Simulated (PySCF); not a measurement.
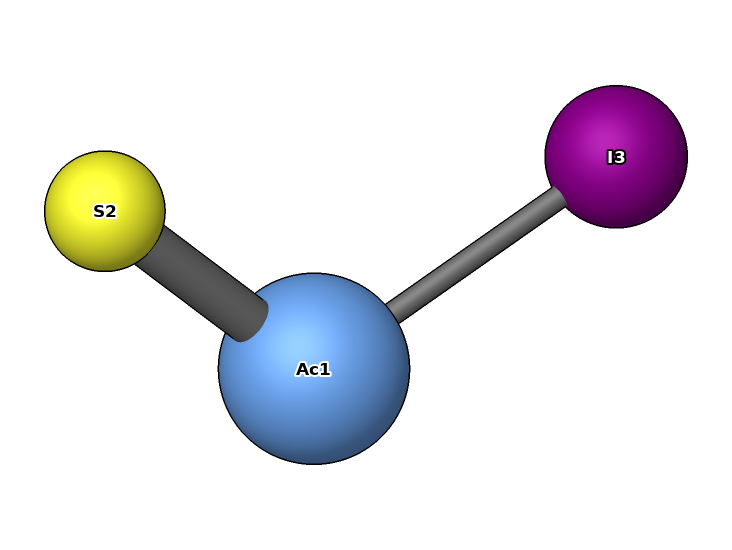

The thickness of each stick grows with its Mayer bond order. The species is neutral and a spin singlet. The geometry was computed by an optimisation with PBE0/RSC97/def2-TZVP with core potentials. Method: PBE0/RSC97/def2-TZVP, core potentials on Ac, I (PySCF 2.14.0).

List the Mayer bond orders of Ac1–S2, Ac1–I3.

| bond | Mayer order | length (Å) |
| --- | --- | --- |
| Ac1–S2 | 2.36 | 2.472 |
| Ac1–I3 | 1.00 | 3.069 |

The search tried a few shapes and spins; others may lie lower.

Time and hardware: the PySCF run behind this (3 atoms in its input) took 2.2 min (wall time) on 8 threads (processor not recorded).
